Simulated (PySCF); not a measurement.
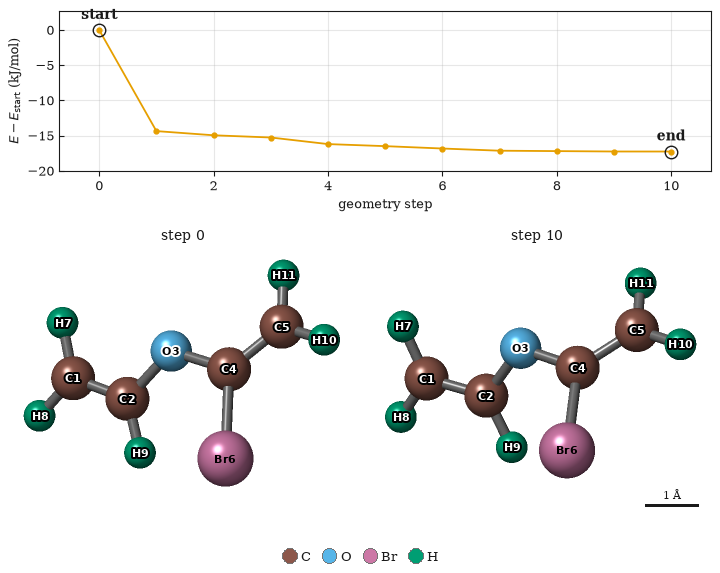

First and last geometry of a relaxation of C₄H₅BrO, with the history of the run. A ball-and-stick model, seen at a tilt.

The start comes from GFN2-xTB. Its atoms were then displaced at random by about 0.01 Å.

These are results of PBE0-D3(BJ)/def2-SVP geometry optimisation, gas phase in PySCF 2.14.0, density-fitted response routines, not measurements. 

**What do the curves and the structures tell?**

It converged. Over 10 geometry steps the energy falls by 17.3 kJ/mol. H9 moves most after the best rigid fit: 0.48 Å. By element the largest moves are H 0.48 Å, Br 0.40 Å, O 0.20 Å, C 0.14 Å. Some distances before and after: O3–C4 1.388 → 1.342 Å, C1–C2 1.296 → 1.329 Å, C2–H9 1.064 → 1.094 Å, C1–H8 1.072 → 1.090 Å. Among the angles between lasting bonds that change: C2–O3–C4 123.5° → 120.4°, H10–C5–H11 117.4° → 120.1°, C4–C5–H11 121.2° → 118.7°. Among other motions, groups turn about O3–C4 by about 25°. The run took 2.7 min on 1 thread of AMD EPYC, on a shared host.

```
step  E − E(0), kJ/mol
   0              0.00
   1            -14.35
   2            -14.95
   3            -15.26
   4            -16.20
   5            -16.49
   6            -16.83
   7            -17.14
   8            -17.19
   9            -17.25
  10            -17.25
```
